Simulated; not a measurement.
## Run report: Tl, single-point calculation

- system: Tl (Fd-3m, 2 atoms in the cell)
- method: DFT, LDA, all-electron LAPW, no spin polarisation

Figures and captions count atoms from 1; the log counts them from 0 in places.

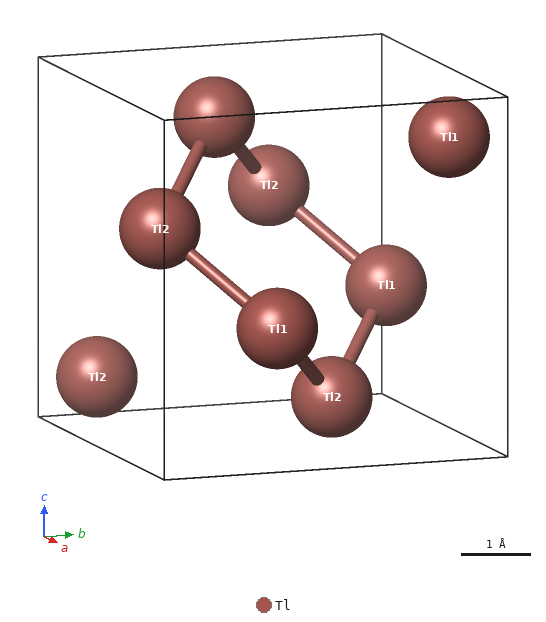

Figure 1. The structure as given in the input (ball-and-stick view of the cell 4 times as large as that of the calculation, set on its symmetry axes, seen slightly off an axis; atoms are numbered from 1 in the order of the input). An atom can appear more than once, as a periodic image.

### Input
```yaml
crystal:
  lattice:
    - [0.0, 2.6776760709, 2.6776760709]
    - [2.6776760709, 0.0, 2.6776760709]
    - [2.6776760709, 2.6776760709, 0.0]
  atoms:
    - { symbol: Tl, position: [-0.125, -0.125, -0.125] }
    - { symbol: Tl, position: [0.125, 0.125, 0.125] }
kpoints:
  mp_grid: { grid: [10, 10, 10] }
scf:
  occupations: { method: fermi_dirac, width: 0.1 }
hamiltonian:
  xc: lda
  pseudopotentials: { kind: all_electron, lapw: { basis_error: 0.001 } }
output:
  forces: true
  stress: true
  eigenvalues: true
  populations: true
basis:
  xc_grid: 3
```

Machine: 1 thread of Arm Neoverse V2, 24 GiB of memory available, shared host.

Launched with:
```bash
dft run input.yaml --threads 1 --pin off --max-ram 2048MiB --backend cpu --events-out ev --progress --plain --runs-dir out
```

### The program's output
```
Tl: projections on atomic orbitals take those of the free atom 1s2 2s2 2p6 3s2 3p6 3d10 4s2 4p6 4d10 4f14 5s2 5p6 5d10 6s2 6p1, of charge +0.00 (hamiltonian.pseudopotentials.projection_atoms)
LAPW: plane waves up to 10.416 Å⁻¹, error target 1.0e-3 eV per atom; small_component_spin mean_spin; Tl in spheres of 1.159 Å, 51 of its electrons in bands, Dirac shells [] (how accurate: hamiltonian.pseudopotentials.lapw.basis_error, Limitations)
Engine: dft, aarch64-unknown-linux-gnu
Pseudopotentials: kind: all_electron
Pseudopotential: Tl, LAPW, valence charge 51, lapw/all_electron/scalar/gaussian/Tl, Koelling and Harmon's equation, gaussian nucleus
Functional definition: SPW92
  exchange = slater_x
  correlation = pw_c
Crystal: 2 atoms, lattice volume = 38.398 Å³
Basis set: ecut = 413.33641833071846 eV, 725 PW (Γ), exchange–correlation at level 3
Bands: 62, of which v1, the nominal top of the filled ones, is band 51 counted from 1 (50 counted from 0)
Symmetry: 48 space group operations
Space group: Fd-3m (ITA 227), of the structure as read, at distance tolerance 3.4e-5 Å
k-points: 47 of 1000
Non-local potential: Tl, projectors of the file, none
Initial density: superposition of atomic densities (chi_scale 0.1, normalization cell)
Initial wavefunctions: plane waves of lowest kinetic energy (no species holds an atomic orbital)
Functional: x = slater, c = lda
iter 1 solved again at ethr=1.14e-4 eV; its pass at ethr=1.00e-1 eV (dr2=1.16e-1 eV) is discarded
SCF iter   1: F=—  HF=-1100950.754470 eV  |F-HF|=—  |Δ(HF+E_count)|=         —  Δρ=2.34e-2  dr2=1.17e-1  ethr=1.14e-4  ⟨swp⟩=3.0  Hψ=17710  notcnv=0
preconditioner: auto → none  [metal: Δε(μ)=0.054 eV  Ē_g=23.027 eV  σ=0.100 eV  W_gap=0.13  n_scr=14 (ndim 8)  ℏωp=30.6 eV  f_vac=0.280  D(μ)=0.71/eV (n_scr^D=0)  sad-step TF]
SCF iter   2: F=—  HF=-1100950.590030 eV  |F-HF|=—  |Δ(HF+E_count)|=   1.64e-1  Δρ=1.14e-2  dr2=2.75e-2  ethr=1.14e-4  ⟨swp⟩=2.0  Hψ=8638  notcnv=0
SCF iter   3: F=—  HF=-1100950.577895 eV  |F-HF|=—  |Δ(HF+E_count)|=   1.21e-2  Δρ=4.63e-3  dr2=4.69e-3  ethr=2.70e-5  ⟨swp⟩=2.0  Hψ=8180  notcnv=0
iter 4 solved again at ethr=1.34e-7 eV; its pass at ethr=4.60e-6 eV (dr2=1.37e-4 eV) is discarded
SCF iter   4: F=—  HF=-1100950.576982 eV  |F-HF|=—  |Δ(HF+E_count)|=   9.13e-4  Δρ=7.54e-4  dr2=1.36e-4  ethr=1.34e-7  ⟨swp⟩=2.0  Hψ=14104  notcnv=0
SCF iter   5: F=—  HF=-1100950.576910 eV  |F-HF|=—  |Δ(HF+E_count)|=   7.21e-5  Δρ=7.33e-5  dr2=1.56e-6  ethr=1.34e-7  ⟨swp⟩=2.0  Hψ=8180  notcnv=0
SCF iter   6: F=-1100950.576909 eV  HF=-1100950.576909 eV  |F-HF|=1.91e-8  |Δ(HF+E_count)|=   1.64e-7  Δρ=6.10e-6  dr2=6.78e-9  ethr=1.53e-9  ⟨swp⟩=3.0  Hψ=8258  notcnv=0
SCF 1 converged in 6 iterations: F = -1100950.576909 eV  dr2 = 6.78e-9
SCF converged after 6 iterations
Free energy (F): -1100950.576909 eV
Harris-Foulkes:  -1100950.576909 eV  (|F-HF|=1.91e-8)
Internal energy: -1100950.553865 eV  (E = F + TS)
E sigma→0 (E₀):  -1100950.565387 eV
Entropy (-TS):   -0.023044 eV (-11.522 meV/atom)
Fermi energy:    24.878724 eV
--- Per-component energies (eV) ---
  E_band       = -16988.390264
  E_kinetic    = 1264122.814008
  E_xc         = -20128.144824
  E_electrostatic = -2344945.223049  (all electrons and nuclei)
  E_smearing   = -0.023044  (= −TS)
  E_closure    = 0.000000  (closes the sum)
  E_atoms      = -1100951.902729  (free atoms, spherical and without spin; not in F)
  Σ components = -1100950.576909   (vs F -1100950.576909, Δ=0.00e0)
  Basis errors (estimates in eV, not in F): energy 4.2e-4 per atom: plane waves 3.8e-4 (2.3e-4 summed), levels above the bands 1.4e-73, relativity 2.9e-8, radial functions 4.3e-5, core shells 3.9e-8; eigenvalues (radial functions only) 1.7e-6; not estimated: angular momenta, meshes, grids; target (lapw.basis_error) 1.0e-3; muffin-tin radii Tl 1.159 Å
--- Forces (eV/Å), atoms counted from 1 ---
  atom   1  Tl    -0.00000000    -0.00000000    -0.00000000
  atom   2  Tl    -0.00000000     0.00000000    -0.00000000
  max |Σ_I F_I| component: 5.55e-17 eV/Å
--- Stress (GPa, compression-positive) ---
      111.404146      -0.000000       0.000000
       -0.000000     111.404146       0.000000
        0.000000       0.000000     111.404146
  P = ⅓ Tr σ = 111.4041 GPa (1114.041 kbar)
--- Band table (eV; the first three rows and the last of 47) ---
  k-point 0: bands = ["-581.3346", "-581.3346", "-581.3346", "-581.3346", "-581.3346", "-581.3346", "-346.5741", "-346.5741", "-346.5741", "-346.5740", "-346.5740", "-346.5740", "-346.5679", "-346.5679", "-346.5679", "-346.5679", "-103.5105", "-103.4216", "-86.6893", "-86.6844", "-86.6824", "-86.6824", "-86.6824", "-86.6805", "-86.6805", "-86.6805", "-86.6783", "-86.6783", "-86.6783", "-86.6770", "-86.6770", "-86.6770", "-48.8366", "-48.8366", "-48.8366", "-48.4612", "-48.4612", "-48.4612", "9.7585", "9.7585", "9.7585", "9.8634", "9.8634", "10.4159", "12.5439", "12.5439", "12.5439", "13.6384", "13.6384", "30.6701", "31.0756", "31.0756", "31.0756", "31.4340", "32.1018", "32.1018", "32.1018", "34.7506", "34.7506", "34.7506", "39.9282", "41.2717"]
  k-point 1: bands = ["-581.3346", "-581.3346", "-581.3346", "-581.3346", "-581.3346", "-581.3346", "-346.5741", "-346.5741", "-346.5741", "-346.5740", "-346.5740", "-346.5740", "-346.5679", "-346.5679", "-346.5679", "-346.5679", "-103.5089", "-103.4232", "-86.6892", "-86.6846", "-86.6824", "-86.6824", "-86.6824", "-86.6805", "-86.6805", "-86.6805", "-86.6783", "-86.6783", "-86.6782", "-86.6770", "-86.6770", "-86.6770", "-48.8399", "-48.8399", "-48.8341", "-48.4640", "-48.4579", "-48.4579", "9.6169", "9.6169", "9.7522", "10.0448", "10.0448", "10.5204", "12.5146", "12.5146", "12.5896", "13.6504", "13.6504", "27.9693", "30.1669", "30.1669", "30.6280", "32.2035", "32.9680", "32.9680", "33.9467", "34.7388", "34.7388", "35.2526", "40.9865", "41.6030"]
  k-point 2: bands = ["-581.3346", "-581.3346", "-581.3346", "-581.3346", "-581.3346", "-581.3346", "-346.5741", "-346.5741", "-346.5741", "-346.5740", "-346.5740", "-346.5740", "-346.5679", "-346.5679", "-346.5679", "-346.5679", "-103.5044", "-103.4278", "-86.6890", "-86.6848", "-86.6824", "-86.6822", "-86.6822", "-86.6807", "-86.6807", "-86.6805", "-86.6783", "-86.6783", "-86.6781", "-86.6771", "-86.6770", "-86.6770", "-48.8482", "-48.8482", "-48.8273", "-48.4714", "-48.4495", "-48.4495", "9.5085", "9.5085", "9.7322", "10.2413", "10.2413", "10.7305", "12.4728", "12.4728", "12.8611", "13.6644", "13.6644", "24.7990", "29.0190", "29.0190", "30.3198", "33.0611", "33.6287", "33.6287", "33.7487", "35.1651", "35.1651", "38.5713", "42.4609", "42.4609"]
  k-point 46: bands = ["-581.3346", "-581.3346", "-581.3346", "-581.3346", "-581.3346", "-581.3346", "-346.5741", "-346.5741", "-346.5741", "-346.5741", "-346.5740", "-346.5740", "-346.5679", "-346.5679", "-346.5679", "-346.5679", "-103.4661", "-103.4661", "-86.6870", "-86.6870", "-86.6819", "-86.6819", "-86.6815", "-86.6815", "-86.6810", "-86.6810", "-86.6783", "-86.6783", "-86.6774", "-86.6774", "-86.6770", "-86.6770", "-48.9005", "-48.9005", "-48.6503", "-48.6503", "-48.3969", "-48.3969", "9.1705", "9.1705", "10.2038", "10.2038", "11.3733", "11.3733", "11.7326", "11.7326", "14.0471", "14.0471", "18.1733", "18.1733", "22.1958", "22.1958", "32.2712", "32.2712", "35.2836", "35.2836", "41.2392", "41.2392", "41.7601", "41.7601", "41.7880", "41.7880"]
--- Löwdin populations: 2 sites ---
  site symbol       q [e]
     0     Tl     80.9745
     1     Tl     80.9745
  spilling = 0.000315 (of n_electrons = 162.000000)
```

### File populations.tsv
```
# site	symbol	l	j	q
# orbitals = lowdin
# n_electrons = 162.000000
# spilling = 0.000315
# projection_atom_Tl: 1s2 2s2 2p6 3s2 3p6 3d10 4s2 4p6 4d10 4f14 5s2 5p6 5d10 6s2 6p1
0	Tl	0_1S	-	1.999998
0	Tl	0_2S	-	1.999947
0	Tl	0_3S	-	1.999370
0	Tl	0_4S	-	1.994018
0	Tl	0_5S	-	1.935084
0	Tl	0_6S	-	1.043446
0	Tl	1_2P	-	6.000000
0	Tl	1_3P	-	5.999988
0	Tl	1_4P	-	5.999425
0	Tl	1_5P	-	5.959554
0	Tl	1_6P	-	2.156676
0	Tl	2_3D	-	9.999998
0	Tl	2_4D	-	9.999965
0	Tl	2_5D	-	9.887021
0	Tl	3_4F	-	13.999974
1	Tl	0_1S	-	1.999998
1	Tl	0_2S	-	1.999947
1	Tl	0_3S	-	1.999370
1	Tl	0_4S	-	1.994018
1	Tl	0_5S	-	1.935084
1	Tl	0_6S	-	1.043446
1	Tl	1_2P	-	6.000000
1	Tl	1_3P	-	5.999988
1	Tl	1_4P	-	5.999425
1	Tl	1_5P	-	5.959554
1	Tl	1_6P	-	2.156676
1	Tl	2_3D	-	9.999998
1	Tl	2_4D	-	9.999965
1	Tl	2_5D	-	9.887021
1	Tl	3_4F	-	13.999974
```

### Results in brief

| quantity | value |
| --- | --- |
| outcome | converged |
| space group (tolerance 0.01 Å) | Fd-3m (227) |
| electrons in bands (core shells apart) | 102 |
| free energy | −1100950.5769 eV |
| Fermi energy | 24.879 eV |
| pressure | 111.40 GPa |
| largest force (length of the vector) | under 0.001 eV/Å |
| wall time | 36 s |
| peak memory | 0.47 GiB |

Settings chosen away from the usual ones: basis.xc_grid = 3, hamiltonian.xc = "lda". Spin–orbit coupling is left out, which matters for Tl. The cell is under a pressure of 111 GPa at this level, so it is not at its equilibrium volume.
